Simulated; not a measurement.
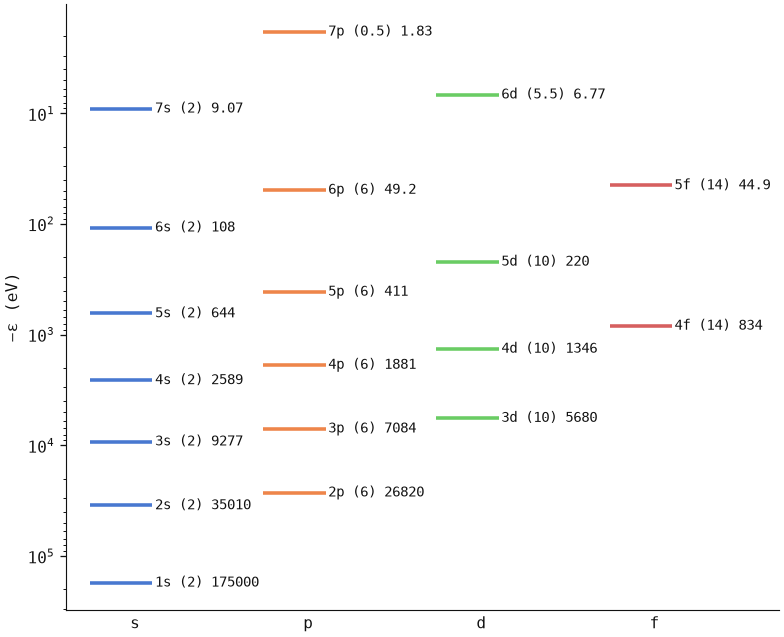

**Figure 1.** All occupied levels, on a logarithmic scale of binding energy, are drawn (occupations in brackets). The highest occupied level is 7p at −1.83 eV. The highest 3 occupied levels, from the top down, are 7p (−1.83 eV), 6d (−6.77 eV), 7s (−9.07 eV).

**Atomic calculation for Hs**

The neutral hassium atom in the configuration [Rn] 5f14 6d5.5 7s2 7p0.5. Computed at this level: scalar-relativistic Kohn-Sham, LDA (Slater exchange, Perdew-Wang correlation), spin-unpolarised, spherical densities, point nucleus (the in-house radial solver).

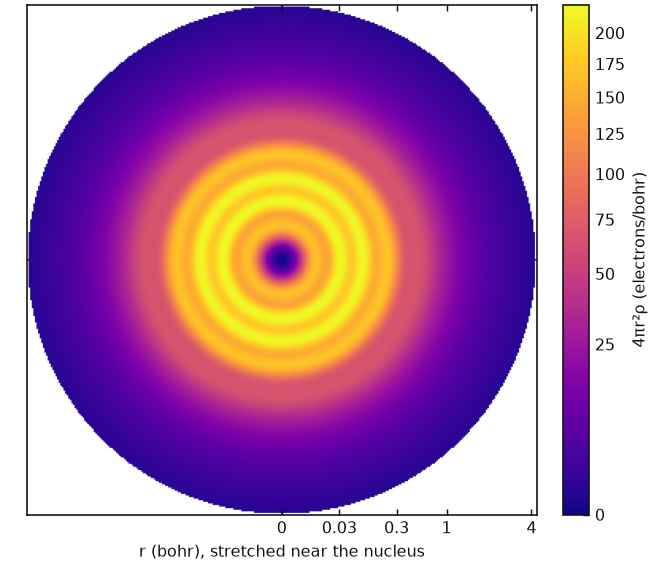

**Figure 2.** The radial density 4πr²ρ as a disc about the nucleus, with the radius drawn as r to the power 0.3. There are 5 maxima, at r = 0.00579, 0.0328, 0.0952, 0.226 and 0.519 bohr, parted by minima at 0.0131, 0.0584, 0.164 and 0.439 bohr, inside which lie 1.8, 10.5, 30.4 and 63.0 electrons. The outermost maximum rises little above the minimum before it. The configuration has 7 principal shells, so not every shell has a maximum of its own.

These pictures come from the run below.

**Input**
```
Z 108
configuration [Rn] 5f14 6d5.5 7s2 7p0.5
relativity scalar-relativistic
functional lda,pw
spin unpolarised
nucleus point
c 137.035999084
```

Energies in input and log are in hartree, lengths in bohr.

**The program's output**
```
1s      1   2.0000       -6432.38843687
2s      1   2.0000       -1286.45886982
2p      1   6.0000        -985.58915559
3s      1   2.0000        -340.91341427
3p      1   6.0000        -260.34786616
3d      1  10.0000        -208.72757769
4s      1   2.0000         -95.16024125
4p      1   6.0000         -69.11061184
4d      1  10.0000         -49.46090718
4f      1  14.0000         -30.64076346
5s      1   2.0000         -23.67734496
5p      1   6.0000         -15.10068310
5d      1  10.0000          -8.07975099
5f      1  14.0000          -1.64848816
6s      1   2.0000          -3.96283731
6p      1   6.0000          -1.80758750
6d      1   5.5000          -0.24889088
7s      1   2.0000          -0.33331952
7p      1   0.5000          -0.06715549
Etot -42604.35592242602
Ekin 55418.685349437
Encl -112739.11863016045
Eh 15333.586924511976
Exc -617.5095662145485
err 6.178015741611284e-09
it 15
```

**Orbitals**

```tsv
orbital	occupation	energy (eV)	⟨r⟩ (bohr)	outer maximum (bohr)
1s	2	−175034.2	0.01045	0.00575
2s	2	−35006.3	0.04389	0.0366
2p	6	−26819.2	0.04360	0.0335
3s	2	−9276.7	0.1143	0.106
3p	6	−7084.4	0.1232	0.113
3d	10	−5679.8	0.1133	0.0936
4s	2	−2589.4	0.2443	0.234
4p	6	−1880.6	0.2722	0.260
4d	10	−1345.9	0.2810	0.262
4f	14	−833.778	0.2680	0.222
5s	2	−644.293	0.4857	0.469
5p	6	−410.911	0.5600	0.535
5d	10	−219.861	0.6370	0.590
6s	2	−107.834	1.021	0.949
6p	6	−49.187	1.291	1.16
5f	14	−44.858	0.8017	0.670
7s	2	−9.070	2.710	2.31
6d	5.5	−6.773	2.035	1.58
7p	0.5	−1.827	4.585	3.58
```

**Key numbers**

- outcome: converged
- total energy: −42604.3559 hartree
- kinetic energy: 55418.6853 hartree
- electron–nucleus energy: −112739.1186 hartree
- Hartree energy: 15333.5869 hartree
- exchange–correlation energy: −617.509566 hartree
- radius at density 0.001 e/bohr³: 4.75 bohr
- SCF iterations: 15
- hardware: 1 CPU thread, shared host

The run behind this took 0.31 s (wall time) on one thread (processor not recorded).
